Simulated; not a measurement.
# BSiH3 (triplet): trial inputs and their diagnosis at distance B1–H4 along a hydrogen transfer = 1.419 Å

1 input is run for BSiH3 (triplet) as typed; the log has to tell whether the result can be used and what must change.

Method: the settings change from run to run; program: unnamed code, Gaussian basis.

### Step 1. What is computed

The geometry derives from fragments relaxed apart (PBE0/def2-TZVP) and kept rigid, so it is no stationary point. A hydrogen atom is moved between rigid fragments.

5 atoms, charge 0, spin multiplicity 3.

Atoms are counted from 1 here; the program's logs count them from 0.

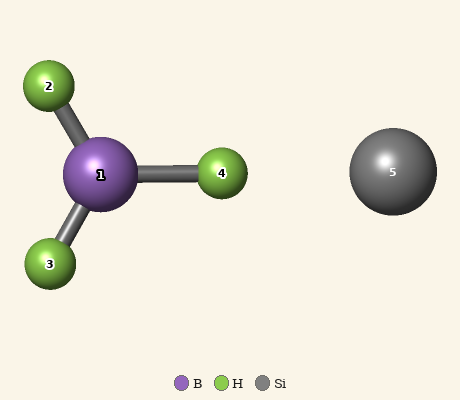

The structure; boron purple, hydrogen green, silicon grey; atoms are numbered from 1 in the order of the file.

Geometry (Å):

```
atom    x (Å)    y (Å)   z (Å)
  B1  -2.2987   0.0000  0.0000
  H2  -2.8955   1.0336  0.0000
  H3  -2.8955  -1.0336  0.0000
  H4  -0.8797   0.0000  0.0000
 Si5   1.1243   0.0000  0.0000
```

### Step 2. Input 1

Contents of in.yaml:

```yaml
crystal:
  periodic: [false, false, false]
  atoms:
    - {symbol: B, position_ang: [-2.298742, 0.000000, 0.000000]}
    - {symbol: H, position_ang: [-2.895475, 1.033571, 0.000000]}
    - {symbol: H, position_ang: [-2.895475, -1.033571, 0.000000]}
    - {symbol: H, position_ang: [-0.879742, 0.000000, 0.000000]}
    - {symbol: Si, position_ang: [1.124258, 0.000000, 0.000000]}
basis:
  gaussian: {orbitals: STO-3G}
correlation: {method: sc_nevpt2, electrons: valence, active_space: {window: {electrons: 4, orbitals: 4}}}
magnetization: {spin_polarized: true, initial_magnetization: 2}
```

On the command line:

```sh
> dft run in.yaml --threads 1 --pin off --events-out ev --progress --plain --max-ram 2393MiB
```

Output:

```text
Error: invalid value for `correlation.active_space`: it starts from restricted Hartree–Fock orbitals; set hamiltonian.xc: hf without magnetization.spin_polarized
```

It took 0.03 s on 1 thread of Arm Neoverse V1, shared host.

**Diagnosis.** The run was refused. An active space is asked on unrestricted orbitals. To mend it, drop spin_polarized: true.

### Step 3. Summary

```
input               level    ended                                              cause    time
    1  NEVPT2(4,4)/STO-3G  refused  an active space is asked on unrestricted orbitals  0.03 s
```

1 refused.
